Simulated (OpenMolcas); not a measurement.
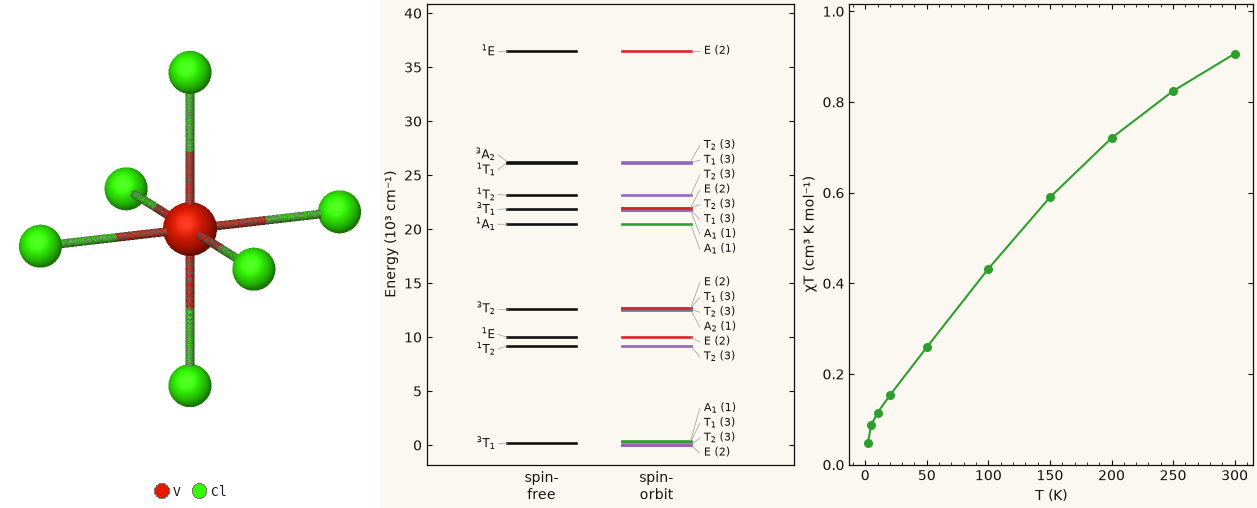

V³⁺ (3d²) as a dopant in Cs₂ZrCl₆, a cluster with its 6 nearest Cl⁻ at 2.446 Å (octahedron) embedded in model potentials and point charges; the geometry was set, not optimised, and its levels and susceptibility. Labels give the representation in O, Td, D4 or D3 as the site allows (double group for half-integer spin) where it could be assigned and, in brackets, the degeneracy; spin-free states, where drawn, share the zero of the spin-orbit levels. The calculation used state-averaged SS-CASPT2, IPEA shift 0.25, imaginary shift 0.1 hartree, closed shells 3s 3p correlated, active space 2 electrons in the shell 3d, basis ANO-RCC-VTZP on the metal and ANO-RCC-VDZP on the ligands, DKH2 scalar Hamiltonian, spin-orbit coupling by RASSI with atomic mean-field integrals (OpenMolcas). Powder susceptibility by Van Vleck's formula.

**Describe the ground state and the low levels.**

The ground level is E, doubly degenerate, 100 % from states of spin multiplicity 3. Its principal g values are all close to zero. The next level lies at 5.3 cm⁻¹ (T₂). The lowest spin-free state is ³T₁; of the same spin there follow at 12,500 cm⁻¹ (³T₂), 21,700 cm⁻¹ (³T₁) and 26,100 cm⁻¹ (³A₂) above it. A ligand-field fit to the spin-free states gives |10Dq| = 13,600 cm⁻¹, B = 717 and C = 2,320 cm⁻¹ (rms misfit 200 cm⁻¹). χT is 0.0480 cm³ K mol⁻¹ at 2 K and 0.906 at 300 K, an effective moment of 2.69 μB.

Known limits: the geometry is set by hand, with no relaxation and no charge compensation.

Timing: the OpenMolcas run behind this (15 atoms in its input) took 1.9 min of wall time on one thread of Arm Neoverse V1. Command: `OMP_NUM_THREADS=1 MOLCAS_MEM=2457 MOLCAS_PROJECT=a pymolcas a.inp > a.log`. The host was shared with other jobs.
